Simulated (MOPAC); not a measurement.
# Geometry relaxation of BSiHSF₂ (charge +1) (part 1 of 2)

BSiHSF₂, charge +1, multiplicity 2, computed with MNDO, ROHF (MOPAC 23.2.5).

The geometry is that of the parent species in another charge or spin state. The geometry comes from this level: GFN2-xTB.

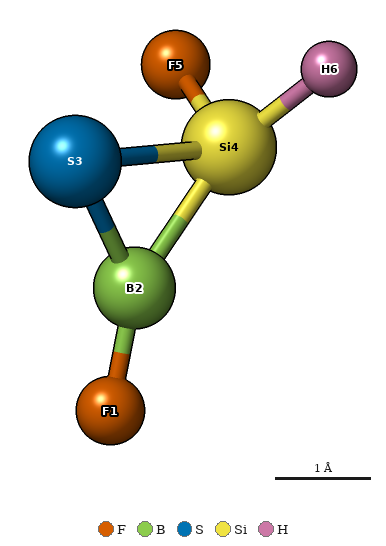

*The structure as given in the input (ball-and-stick view, seen at an oblique angle; atoms are numbered from 1 in the order of the input).*

## Key numbers

- outcome: converged
- heat of formation: 38.89 kcal/mol
- basis functions: 21
- hardware: 1 thread of Arm Neoverse N1, 60 GiB of memory available, shared host
- wall time: 6 s
- peak memory: 0.12 GiB

MOPAC's energies along a path are heats of formation.

## The input (mopac_ase.py)
```python
from ase.calculators.mopac import MOPAC
from ase.vibrations import Vibrations
from ase.optimize import BFGS
from ase.io import read

molecule = read("mol.xyz")
pm = MOPAC(label="job", method="MNDO", task="1SCF GRADIENTS OPEN(1,1) RHF AUX(PRECISION=6) THREADS=1 DOUBLET", charge=1)
molecule.calc = pm
opt = BFGS(molecule, trajectory="opt.traj")
done = opt.run(fmax=0.05, steps=80)
print("converged:", done)
energy = molecule.get_potential_energy()
print(f"heat of formation: {energy:.6f} eV")
print("dipole (e A):", molecule.get_dipole_moment().round(4))
print("final positions (A):")
for atom in molecule:
    print(f"{atom.symbol:2s} {atom.x:11.6f} {atom.y:11.6f} {atom.z:11.6f}")
vib = Vibrations(molecule, name="vib", delta=0.01)
vib.run()
vib.summary()
```

## File mol.xyz
```
6

F      0.233440    -2.415880     0.109620
B     -0.116620    -1.148830     0.039980
S     -1.613800    -0.297080    -0.313880
Si     0.403780     0.673280     0.173640
F      0.952060     1.458780    -1.128770
H      0.141140     1.729720     1.119410
```

Launched with:
```bash
export ASE_MOPAC_COMMAND="mopac PREFIX.mop > /dev/null 2>&1"
python mopac_ase.py
```

## The program's output
```
Step          Energy          fmax
BFGS:    0         2.843272        5.195283
BFGS:    1         2.442559        4.646991
BFGS:    2         2.260804        1.919946
BFGS:    3         2.203201        1.293071
BFGS:    4         2.165230        1.099306
BFGS:    5         2.051987        0.996131
BFGS:    6         2.030343        0.567218
BFGS:    7         1.995884        0.481489
BFGS:    8         1.968808        0.777008
BFGS:    9         1.954351        0.557374
BFGS:   10         1.947279        0.287919
BFGS:   11         1.939239        0.524984
BFGS:   12         1.931848        0.723623
BFGS:   13         1.924560        0.411565
BFGS:   14         1.918980        0.347973
BFGS:   15         1.909080        0.523770
BFGS:   16         1.897752        0.641067
BFGS:   17         1.870364        0.930890
BFGS:   18         2.075327        1.662703
BFGS:   19         1.841183        0.812683
BFGS:   20         1.817759        0.741647
BFGS:   21         1.910308        1.178787
BFGS:   22         1.780087        0.959480
BFGS:   23         1.863741        0.435612
BFGS:   24         1.809189        0.542389
BFGS:   25         1.813812        1.380770
BFGS:   26         1.735843        0.493287
BFGS:   27         1.718345        0.341687
BFGS:   28         1.702684        0.509192
BFGS:   29         1.696479        0.264984
BFGS:   30         1.691423        0.158715
BFGS:   31         1.689156        0.138449
BFGS:   32         1.687286        0.085324
BFGS:   33         1.686679        0.059783
BFGS:   34         1.686530        0.041490
converged: True
heat of formation: 1.686530 eV
dipole (e A): [0.2471 0.9991 0.5723]
final positions (A):
F    -0.012073   -2.788053    0.191236
B    -0.091623   -1.536735    0.120782
S    -1.223956   -0.346847   -0.391145
Si    0.108181    1.160075    0.024458
F     0.896969    1.744628   -1.163933
H     0.322490    1.766927    1.218609
---------------------
  #    meV     cm^-1
---------------------
  0    4.8i     38.5i
  1    1.4i     11.2i
  2    0.1i      1.1i
  3    0.1i      0.8i
  4    0.0i      0.2i
  5    0.4       3.1
  6    1.6      13.3
  7   18.9     152.4
  8   27.4     220.9
  9   31.4     253.1
 10   56.3     454.0
 11   69.2     558.0
 12   73.0     588.7
 13  102.4     826.3
 14  105.2     848.2
 15  137.5    1109.4
 16  232.5    1875.4
 17  294.8    2377.9
---------------------
Zero-point energy: 0.575 eV
```

## Trajectory as extended XYZ (Å, eV, eV/Å), 34 of the 35 frames kept, from step=0 to step=34
```
6
Properties=species:S:1:pos:R:3:forces:R:3 step=0 energy=2.84327
F     0.2334   -2.4159    0.1096   -0.7630   3.2923  -0.1656
B    -0.1166   -1.1488    0.0400   -1.7872  -3.1603  -0.3706
S    -1.6138   -0.2971   -0.3139    1.5300  -1.8733   0.3912
Si    0.4038    0.6733    0.1736    1.0098   4.8391  -1.5982
F     0.9521    1.4588   -1.1288   -0.5154  -1.7230   2.1414
H     0.1411    1.7297    1.1194    0.5258  -1.3749  -0.3982
6
Properties=species:S:1:pos:R:3:forces:R:3 step=1 energy=2.44256
F     0.2225   -2.3688    0.1073    1.2490  -3.2105   0.2775
B    -0.1422   -1.1940    0.0347   -2.7301   3.7181  -0.5628
S    -1.5919   -0.3238   -0.3083    1.3899  -1.0529   0.3557
Si    0.4182    0.7424    0.1508   -1.3408   0.8285   1.0721
F     0.9447    1.4342   -1.0982    0.9521   0.3824  -1.2017
H     0.1487    1.7101    1.1137    0.4799  -0.6656   0.0592
6
Properties=species:S:1:pos:R:3:forces:R:3 step=2 energy=2.26080
F     0.2328   -2.3879    0.1096   -0.1165   1.3272   0.0083
B    -0.1838   -1.1683    0.0261    0.1256  -1.5443   0.0799
S    -1.5673   -0.3465   -0.3020   -0.2153  -0.1561  -0.0245
Si    0.4082    0.7789    0.1544   -1.1641  -0.1785   0.8765
F     0.9529    1.4290   -1.1003    1.0583   0.6150  -1.4792
H     0.1571    1.6947    1.1122    0.3121  -0.0633   0.5390
6
Properties=species:S:1:pos:R:3:forces:R:3 step=3 energy=2.20320
F     0.2347   -2.3788    0.1104    0.2306   0.3013   0.0701
B    -0.1923   -1.1785    0.0250    0.0621  -0.7210   0.0949
S    -1.5644   -0.3533   -0.3009   -0.3938   0.1047  -0.0813
Si    0.3900    0.7831    0.1676   -0.3592   0.4900  -1.1415
F     0.9689    1.4367   -1.1211    0.2055  -0.3054   0.3564
H     0.1630    1.6907    1.1189    0.2547   0.1303   0.7013
6
Properties=species:S:1:pos:R:3:forces:R:3 step=4 energy=2.16523
F     0.2402   -2.3755    0.1120    0.3827  -0.2255   0.1076
B    -0.1977   -1.1875    0.0253   -0.0921  -0.1388   0.0406
S    -1.5673   -0.3554   -0.3012   -0.2757   0.1559  -0.0594
Si    0.3774    0.7927    0.1568   -0.4807   0.4028  -0.9029
F     0.9782    1.4352   -1.1241    0.2003  -0.2405   0.2663
H     0.1692    1.6904    1.1312    0.2654   0.0461   0.5479
6
Properties=species:S:1:pos:R:3:forces:R:3 step=5 energy=2.05199
F     0.2783   -2.3708    0.1234    0.4240  -0.8898   0.1440
B    -0.2321   -1.2264    0.0255    0.0266   0.7370  -0.0276
S    -1.5819   -0.3630   -0.3029    0.0041   0.4443  -0.0507
Si    0.2961    0.8497    0.0984   -0.5624   0.2491  -0.0670
F     1.0321    1.4266   -1.1422   -0.1073  -0.1798   0.3264
H     0.2075    1.6840    1.1978    0.2149  -0.3608  -0.3251
6
Properties=species:S:1:pos:R:3:forces:R:3 step=6 energy=2.03034
F     0.2901   -2.3749    0.1274    0.1239  -0.4137   0.0868
B    -0.2360   -1.2325    0.0259    0.2121   0.4128  -0.0031
S    -1.5862   -0.3581   -0.3043    0.1790   0.3765  -0.0272
Si    0.2710    0.8658    0.0853   -0.5455   0.1215   0.0761
F     1.0423    1.4222   -1.1416   -0.1401  -0.1395   0.2736
H     0.2188    1.6774    1.2074    0.1705  -0.3575  -0.4061
6
Properties=species:S:1:pos:R:3:forces:R:3 step=7 energy=1.99588
F     0.3051   -2.3827    0.1341   -0.3563   0.3027  -0.0157
B    -0.2315   -1.2373    0.0271    0.4306  -0.1128   0.0469
S    -1.5873   -0.3418   -0.3071    0.4354   0.1648   0.0084
Si    0.2252    0.8892    0.0696   -0.4657  -0.0589   0.1073
F     1.0512    1.4125   -1.1329   -0.1403  -0.0721   0.1384
H     0.2373    1.6601    1.2092    0.0962  -0.2237  -0.2852
6
Properties=species:S:1:pos:R:3:forces:R:3 step=8 energy=1.96881
F     0.3120   -2.3883    0.1400   -0.5713   0.5216  -0.0721
B    -0.2182   -1.2391    0.0290    0.4738  -0.3349   0.0821
S    -1.5793   -0.3225   -0.3096    0.4294  -0.0690  -0.0094
Si    0.1759    0.9081    0.0571   -0.1881   0.0044   0.0027
F     1.0543    1.4017   -1.1203   -0.1769  -0.0500   0.0677
H     0.2554    1.6400    1.2037    0.0331  -0.0721  -0.0711
6
Properties=species:S:1:pos:R:3:forces:R:3 step=9 energy=1.95435
F     0.3067   -2.3908    0.1424   -0.4717   0.2907  -0.0604
B    -0.2013   -1.2366    0.0313    0.3148  -0.2475   0.0761
S    -1.5665   -0.3104   -0.3114    0.2558  -0.2209  -0.0492
Si    0.1471    0.9173    0.0524   -0.0388   0.0830  -0.0161
F     1.0489    1.3943   -1.1091   -0.0732   0.0260  -0.1226
H     0.2651    1.6262    1.1944    0.0131   0.0687   0.1722
6
Properties=species:S:1:pos:R:3:forces:R:3 step=10 energy=1.94728
F     0.2986   -2.3909    0.1424   -0.2578  -0.1273  -0.0150
B    -0.1928   -1.2358    0.0329    0.1779   0.0338   0.0563
S    -1.5578   -0.3109   -0.3127    0.0972  -0.1791  -0.0842
Si    0.1374    0.9222    0.0510    0.0577   0.1466  -0.0354
F     1.0462    1.3925   -1.1080   -0.0802   0.0357  -0.1224
H     0.2684    1.6230    1.1945    0.0052   0.0904   0.2007
6
Properties=species:S:1:pos:R:3:forces:R:3 step=11 energy=1.93924
F     0.2814   -2.3944    0.1410    0.0050  -0.5232   0.0435
B    -0.1788   -1.2316    0.0357    0.0003   0.2464   0.0287
S    -1.5463   -0.3166   -0.3159   -0.0119  -0.0407  -0.1000
Si    0.1372    0.9260    0.0529   -0.0275   0.1085   0.0098
F     1.0381    1.3929   -1.1099    0.0168   0.0973  -0.2116
H     0.2684    1.6237    1.1961    0.0173   0.1117   0.2296
6
Properties=species:S:1:pos:R:3:forces:R:3 step=12 energy=1.93185
F     0.2651   -2.4031    0.1416    0.1455  -0.7046   0.0778
B    -0.1632   -1.2308    0.0399   -0.0840   0.2714   0.0154
S    -1.5340   -0.3216   -0.3215   -0.1137   0.0648  -0.1187
Si    0.1233    0.9387    0.0489    0.1688   0.2549   0.0063
F     1.0346    1.3931   -1.1158   -0.1071   0.0687  -0.0473
H     0.2741    1.6236    1.2069   -0.0094   0.0447   0.0664
6
Properties=species:S:1:pos:R:3:forces:R:3 step=13 energy=1.92456
F     0.2432   -2.4192    0.1420    0.1475  -0.3762   0.0781
B    -0.1429   -1.2283    0.0453   -0.1406  -0.1501   0.0111
S    -1.5208   -0.3269   -0.3298   -0.0263   0.1803  -0.0798
Si    0.1197    0.9524    0.0494    0.0739   0.1795   0.0412
F     1.0244    1.3959   -1.1226   -0.0535   0.1274  -0.0586
H     0.2764    1.6260    1.2157   -0.0010   0.0391   0.0080
6
Properties=species:S:1:pos:R:3:forces:R:3 step=14 energy=1.91898
F     0.2356   -2.4320    0.1443    0.0846  -0.1555   0.0631
B    -0.1359   -1.2342    0.0486   -0.1350  -0.3206   0.0089
S    -1.5142   -0.3270   -0.3357    0.0792   0.1994  -0.0445
Si    0.1121    0.9676    0.0467    0.0941   0.1360   0.0224
F     1.0217    1.3988   -1.1284   -0.1137   0.1244   0.0419
H     0.2807    1.6268    1.2246   -0.0092   0.0163  -0.0919
6
Properties=species:S:1:pos:R:3:forces:R:3 step=15 energy=1.90908
F     0.2266   -2.4572    0.1498   -0.0671   0.1919   0.0235
B    -0.1294   -1.2512    0.0538   -0.0804  -0.5174   0.0123
S    -1.5010   -0.3220   -0.3461    0.2614   0.1725   0.0236
Si    0.1011    0.9957    0.0428    0.0227  -0.0200   0.0068
F     1.0149    1.4068   -1.1365   -0.1299   0.1525   0.1175
H     0.2878    1.6279    1.2363   -0.0068   0.0206  -0.1836
6
Properties=species:S:1:pos:R:3:forces:R:3 step=16 energy=1.89775
F     0.2145   -2.4893    0.1572   -0.2075   0.4254  -0.0196
B    -0.1224   -1.2759    0.0603   -0.0165  -0.6405   0.0222
S    -1.4789   -0.3121   -0.3584    0.3572   0.0863   0.0840
Si    0.0867    1.0292    0.0388   -0.0408  -0.1293   0.0037
F     1.0033    1.4191   -1.1437   -0.0913   0.2059   0.1379
H     0.2967    1.6289    1.2458   -0.0010   0.0522  -0.2282
6
Properties=species:S:1:pos:R:3:forces:R:3 step=18 energy=2.07533
F     0.0956   -2.7467    0.2120   -0.6020   1.2356  -0.2896
B    -0.0779   -1.4934    0.1122   -0.1324  -0.0435  -0.0084
S    -1.2704   -0.2445   -0.4484    0.0947  -1.1589   0.4402
Si   -0.0029    1.2805    0.0202    0.7555  -1.4319   0.3787
F     0.8990    1.5478   -1.1995    0.1387   0.9068   0.1942
H     0.3566    1.6563    1.3035   -0.2544   0.4921  -0.7151
```
